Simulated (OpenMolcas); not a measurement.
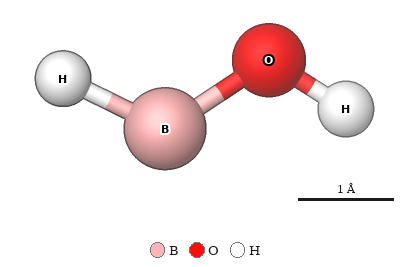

Fig. 1: The structure (ball-and-stick view, seen at an oblique angle). Bond lengths as drawn: B–H 1.20 Å, B–O 1.33 Å and H–O 0.96 Å.

# Run report: BH$_{2}$O, excited-state calculation (part 1 of 2)

System: BH$_{2}$O, multiplicity 2, SMILES [BH]O.
Method: CASSCF/aug-cc-pVDZ (OpenMolcas 26.06).

The geometry comes from this level: PBE0-D4/def2-TZVP.

What the program printed:
```
--- Start Module: gateway ---

                                              &GATEWAY

                       available to each process: 1.9 GB of memory, 1 thread

++    Symmetry information:
      ---------------------

                    Character Table for C1

                             E
                    a        1  x, y, xy, Rz, z, xz, Ry, yz, Rx, I
--

++    Basis set information:
      ----------------------

      Basis set label: B.AUG-CC-PVDZ.........

      Electronic valence basis set:
      ------------------
      Associated Effective Charge   5.000000 au
      Associated Actual Charge      5.000000 au
      Nuclear Model: Point charge

      Shell  nPrim  nBasis  Cartesian Spherical Contaminant
         s      10       4        X
         p       5       3        X
         d       2       2                 X

      Basis set label: O.AUG-CC-PVDZ.........

      Electronic valence basis set:
      ------------------
      Associated Effective Charge   8.000000 au
      Associated Actual Charge      8.000000 au
      Nuclear Model: Point charge

      Shell  nPrim  nBasis  Cartesian Spherical Contaminant
         s      10       4        X
         p       5       3        X
         d       2       2                 X

      Basis set label: H.AUG-CC-PVDZ.........

      Electronic valence basis set:
      ------------------
      Associated Effective Charge   1.000000 au
      Associated Actual Charge      1.000000 au
      Nuclear Model: Point charge

      Shell  nPrim  nBasis  Cartesian Spherical Contaminant
         s       5       3        X
         p       2       2        X
--

++    Molecular structure info:
      -------------------------

                    ************************************************
                    **** Cartesian Coordinates / bohr, angstrom ****
                    ************************************************

     Center  Label                x              y              z                     x              y              z
        1      B1              -0.011527      -0.917462       0.733781             -0.006100      -0.485500       0.388300
        2      O2               0.226200       1.028956      -0.847731              0.119700       0.544500      -0.448600
        3      H3              -2.011047      -1.950953       1.021019             -1.064200      -1.032400       0.540300
        4      H4               1.901253       1.725698      -0.945430              1.006100       0.913200      -0.500300

                    ***************************************
                    *    InterNuclear Distances / bohr    *
                    ***************************************

               1 B1            2 O2            3 H3            4 H4
    1 B1       0.000000
    2 O2       2.519174        0.000000
    3 H3       2.269072        4.168616        0.000000
    4 H4       3.669438        1.816810        5.717585        0.000000

                    *******************************************
                    *    InterNuclear Distances / angstrom    *
                    *******************************************

               1 B1            2 O2            3 H3            4 H4
    1 B1       0.000000
    2 O2       1.333089        0.000000
    3 H3       1.200741        2.205937        0.000000
    4 H4       1.941783        0.961414        3.025616        0.000000

                    **************************************
                    *    Valence Bond Angles / degree    *
                    **************************************
                          Atom centers                 Phi
                      2 O2       1 B1       3 H3       120.97
                      1 B1       2 O2       4 H4       114.65

           ***************************************************************
           *              Valence Dihedral Angles / degree               *
           ***************************************************************
                    Atom centers                       Phi1     Phi2     Theta
           3 H3       1 B1       2 O2       4 H4        120.97   114.65  -179.99
--

            Nuclear Potential Energy             25.94169642 au

--- Stop Module: gateway /rc=_RC_ALL_IS_WELL_ ---

--- Start Module: seward ---

                                              &SEWARD

                       available to each process: 1.9 GB of memory, 1 thread

               SEWARD will generate:
                  Multipole Moment integrals up to order  2
                  Kinetic Energy integrals
                  Nuclear Attraction integrals (point charge)
                  One-Electron Hamiltonian integrals
                  Velocity integrals
                  Orbital angular momentum around (  0.1165   0.2112  -0.1862 )
                  Velocity quadrupole around (  0.1165   0.2112  -0.1862 )
                  RI decomposed two-electron repulsion integrals stored Cholesky style
                   - acCD auxiliary basis
                   - CD Threshold:   1.00E-04

                   Integrals are discarded if absolute value <: 1.00E-14
                   Integral cutoff threshold is set to       <: 1.00E-16

            Nuclear Potential Energy             25.94169642 au

      Basis set specifications :
      Symmetry species         a
      Basis functions           64

--- Stop Module: seward /rc=_RC_ALL_IS_WELL_ ---

--- Start Module: rasscf ---

                                              &RASSCF

                       available to each process: 1.9 GB of memory, 1 thread

      Header of the ONEINT file:
      --------------------------

      OrdInt status: non-squared

      Cartesian coordinates in angstrom:
      -----------------------------------------------------
      No.  Label        X            Y            Z
      -----------------------------------------------------
       1   B1        -0.00610000  -0.48550000   0.38830000
       2   O2         0.11970000   0.54450000  -0.44860000
       3   H3        -1.06420000  -1.03240000   0.54030000
       4   H4         1.00610000   0.91320000  -0.50030000
      -----------------------------------------------------
      Nuclear repulsion energy =   25.94169642

++    Wave function specifications:
      -----------------------------

      Number of closed shell electrons           4
      Number of electrons in active shells      11
      Max number of holes in RAS1 space          0
      Max nr of electrons in RAS3 space          0
      Number of inactive orbitals                2
      Number of active orbitals                 10
      Number of secondary orbitals              52
      Spin quantum number                      0.5
      State symmetry                             1
--

++    Orbital specifications:
      -----------------------

      Symmetry species                           1
                                                 a
      Frozen orbitals                            0
      Inactive orbitals                          2
      Active orbitals                           10
      RAS1 orbitals                              0
      RAS2 orbitals                             10
      RAS3 orbitals                              0
      Secondary orbitals                        52
      Deleted orbitals                           0
      Number of basis functions                 64
--

++    CI expansion specifications:
      ----------------------------

      Number of CSFs                         27720
      Number of determinants                 52920
      Number of root(s) required                 3
      Root chosen for geometry opt.              3
      CI roots used                              1     2     3
      weights                                0.333 0.333 0.333
      highest root included in the CI            3
      max. size of the explicit Hamiltonian    200
--

++    Optimization specifications:
      ----------------------------

      RASSCF algorithm: LK RI/DF
      Maximum number of macro iterations       200
      Maximum number of SX iterations          100
      Threshold for RASSCF energy            1.000E-08
      Threshold for max MO rotation          1.000E-01
      Threshold for max BLB element          1.000E-04
      Level shift parameter                  5.000E-01
      Make Quasi-Newton update
--

      The MO-coefficients are taken from the file:
      step1.RasOrb
      Title: RASSCF canonical orbitals for CASPT2

      Total molecular charge    0.00

      ************************************************************************************************************************
      *                                            Wave function control section                                             *
      ************************************************************************************************************************

                                         RASSCF iterations: Energy and convergence statistics
                                         ----------------------------------------------------
```

Cost: the OpenMolcas run behind this (4 atoms in its input) took 55 s (wall time) on one thread of Intel Xeon Platinum 8259CL (Skylake/Cascade Lake). Command: `pymolcas step2.input > step2.log`. The host was shared, so the time is rough.
